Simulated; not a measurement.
Consider linear Rh chain, one bond stretched by 0.5 Å.

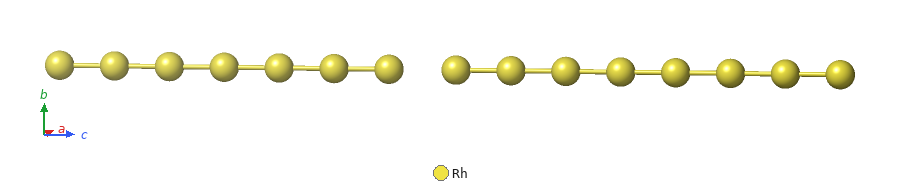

The structure (rhodium yellow). Some periodic images of atoms are drawn too.

The cell holds 14 atoms: 14 Rh. Its edges and angles: a = 7.500 Å, b = 7.500 Å, c = 31.918 Å, α = 90.0°, β = 90.0°, γ = 90.0°. Vacuum lies along a and b. The structure's axis is c.

```
Rh
1.0
     7.50000    0.00000    0.00000
     0.00000    7.50000    0.00000
     0.00000    0.00000   31.91774
Rh
14
Cartesian
  3.7500 3.7500 0.0000
  3.7500 3.7500 2.2441
  3.7500 3.7500 4.4882
  3.7500 3.7500 6.7324
  3.7500 3.7500 8.9765
  3.7500 3.7500 11.2206
  3.7500 3.7500 13.4647
  3.7500 3.7500 16.2089
  3.7500 3.7500 18.4530
  3.7500 3.7500 20.6971
  3.7500 3.7500 22.9412
  3.7500 3.7500 25.1854
  3.7500 3.7500 27.4295
  3.7500 3.7500 29.6736
```

Method: DFT PBE, plane waves, PAW; transmission of a junction in a chain. Settings: lattice sites 14, setting base run, cutoff 420 eV, 1×1×4 k-mesh, Fermi-Dirac occupations, smearing width 0.05 eV, collinear spin, defect one bond stretched by 0.5 A, box width 7.5 Å, PAW set soft 2, starting moments on Rh, summing to 5.04 μB. The run is spin-polarised. The program calls the step of the lead's Hamiltonian too large. The largest term of its error estimate for the conductance is 6 %.

**Question.** Predict the transmission against energy.

Each channel passes at most one electron wave, so a value between whole numbers means that at least one channel is partly reflected. The transmission at the Fermi level comes to 2.71 (spin up) and 4.73 (spin down).

Table of transmission by energy, zero at the Fermi level:

```
energy (eV)  spin up  spin down
    -2.0000     1.35       1.18
    -1.7550     1.49       1.31
    -1.5100     1.59       1.43
    -1.3700     2.22       1.51
    -1.2650     1.86       1.61
    -0.9850     2.68       1.84
    -0.7400     3.44       2.32
    -0.5300     4.43       2.64
    -0.4950     4.40       2.70
    -0.2500     3.30       3.54
    -0.0400     2.74       4.82
    -0.0050     2.71       4.79
     0.2400     2.47       3.19
     0.4850     2.33       3.27
     0.7650     2.28       2.93
     1.0100     1.80       2.47
     1.2550     1.11       1.96
     1.5000    1.000      1.000
     1.7450    0.998      0.999
```

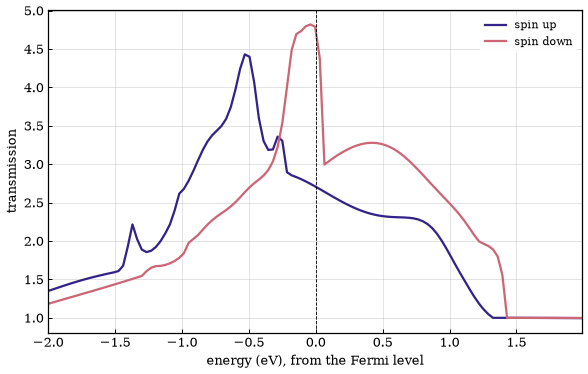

Transmission, plotted against energy.

Run time: 3.3 min on 4 threads of Arm Neoverse V1, shared host (SCF and transmission, PBE, spin-polarised, Rh, 14 atoms, k-mesh 1×1×4, cutoff 420 eV).

[Logs are printed without paths, hosts, clocks, repeated set-up lines and the standing remarks that a program may print on its own settings, such as how far it seeks lower states.]

[Hosts, paths, dates, database ids (printed as entryN), source tags and the programs' standing remarks are cut or masked in the printed files.]
